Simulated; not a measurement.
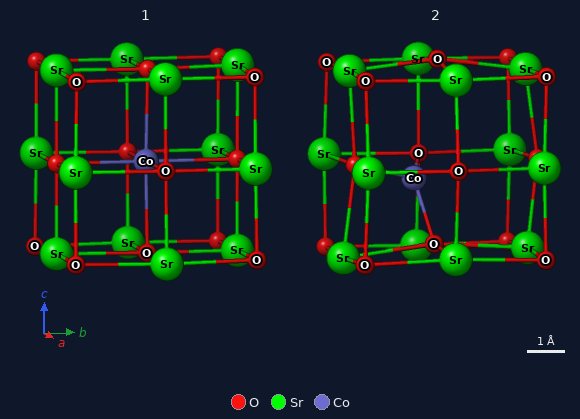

Two geometries of a defect cell of composition O₃₂Sr₃₁Co, drawn at one scale. One is the start of a relaxation, the other its converged end. Style: ball-and-stick. Shown: the atoms within 5.0 Å of the atom that moves most (axes of the cell of the calculation (origin shifted)), slightly off an axis.

The calculation used DFT, PBEsol, PAW, plane waves. Settings: plane-wave cutoff 420 eV; k-point mesh 1 × 1 × 1; mesh shifted by (0.25, 0.25, 0.25); collinear spin; atoms relaxed in a fixed cell; force threshold 0.03 eV/Å; at most 80 steps.

**Which of the two is the end point?**

Structure 2 is the relaxed one. Over 11 geometry steps the energy falls by 1.205 eV per cell of the calculation. The largest force component goes from 0.66 to 0.029 eV/Å. The largest move is that of the Co atom, 0.89 Å along [−1 −1 −1]. Largest moves by element: Co 0.89 Å, O 0.29 Å, Sr 0.15 Å. The cell doesn't change. Among the contacts that change: Co–O 2.563 → 3.453 Å, Co–O 2.641 → 3.484 Å, Co–O 2.524 → 1.862 Å, Co–O 2.536 → 1.914 Å.

Time and hardware: the run behind this (64 atoms in its input, 3 SCF iterations) took 21 s of wall time on one NVIDIA GB200 GPU, with 8 threads of Arm Neoverse V2. The host was shared, and the program was a development build.
